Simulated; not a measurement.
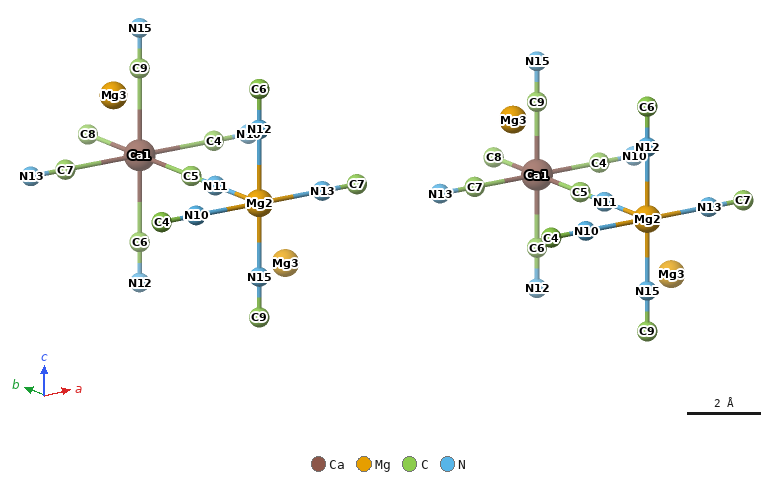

Two geometries of crystalline CaMg$_{2}$C$_{6}$N$_{6}$ (a generated structure, set up in F-43m) (coarse preliminary run), drawn at one scale. One is the start of a relaxation, the other its converged end. The picture is a ball-and-stick view of the atoms within 5.0 Å of the atom that moves most (axes of the conventional cell (4 times the calculation's cell)), seen from a free direction. Lengths and directions refer to the drawn axes.

Method: DFT PBE, scalar-relativistic, plane waves, PAW. (plane-wave cutoff 420 eV; k-point mesh 4 × 4 × 4; occupations gaussian; smearing width 0.1 eV; no spin polarisation; cell and atoms relaxed; force threshold 0.04 eV/Å; at most 70 steps)

**Which one is relaxed?**

The left one is the relaxed one. The energy falls by 282 meV per atom in 4 accepted moves (6 points after the start). Largest force component: 4.1 eV/Å at the start, 0.007 eV/Å at the end. Pressure: 10.51 GPa at the start and 0.33 GPa at the end. At 2 points the geometry stayed and the basis and grid were re-selected for the new cell (energy shift of 22.0 meV per atom at most each time). The largest moves relative to the cell, 0.22 Å, are those of C4, C5, C6, C7, C8 and C9. C5 goes along −b. Largest moves by element: C 0.22 Å, N 0.12 Å. Mg and Ca stay in place. The drawn cell changes as follows: a = b = c 10.702 → 11.613 Å (+8.5 %); the volume changes by +27.8 %. Near-neighbour distances that change, for instance: Ca1–C4 2.106 → 2.508 Å, Mg2–N10 2.075 → 2.130 Å, Mg2–N11 2.075 → 2.130 Å. The space group stays F-43m (No. 216). Cost: 69 s on 1 thread of Intel(R) Xeon(R) Platinum 8488C (Sapphire Rapids), on a shared host, peak memory 0.71 GiB.
